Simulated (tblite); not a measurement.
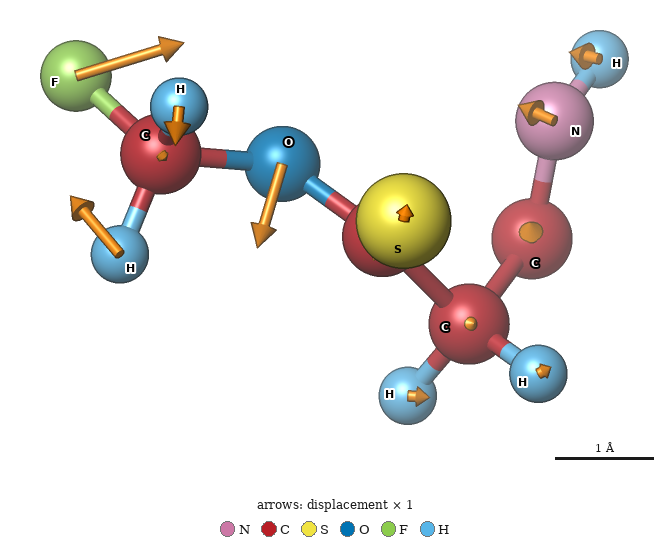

A relaxation of C4H5FNOS (multiplicity 2). The starting structure is drawn; orange arrows show the displacements, at their true length. The two geometries are superimposed by the best rigid fit.

The picture is a ball-and-stick view, seen at a tilt.

Level of theory: GFN2-xTB geometry optimisation, gas phase (tblite). 

Question: Describe the change and its energy.

Answer: The F atom moves most after the best rigid fit: 1.18 Å. By element the largest moves are F 1.18 Å, O 0.92 Å, H 0.90 Å, N 0.49 Å, C 0.33 Å, S 0.18 Å. Near-neighbour distances that change, for instance: C–N 1.281 → 1.218 Å, H–N 1.043 → 1.009 Å, C–H 1.126 → 1.093 Å, C–C 1.488 → 1.457 Å. Bond angles that change, for instance: N–C–C 116.4° → 138.3°, C–C–O 123.7° → 111.7°, S–C–O 116.0° → 125.4°. Among other motions, groups turn about C–O by about 90°, C–O by about 60°, C–C by about 30°. The energy falls by 1.073 eV in 99 geometry steps.

Cost: the GFN2-xTB geometry optimisation behind this (13 atoms in its input) needed 0.5 s on one thread of Arm Neoverse V2, with a peak memory of 0.18 GiB. The host was shared with other jobs, which can slow a run.
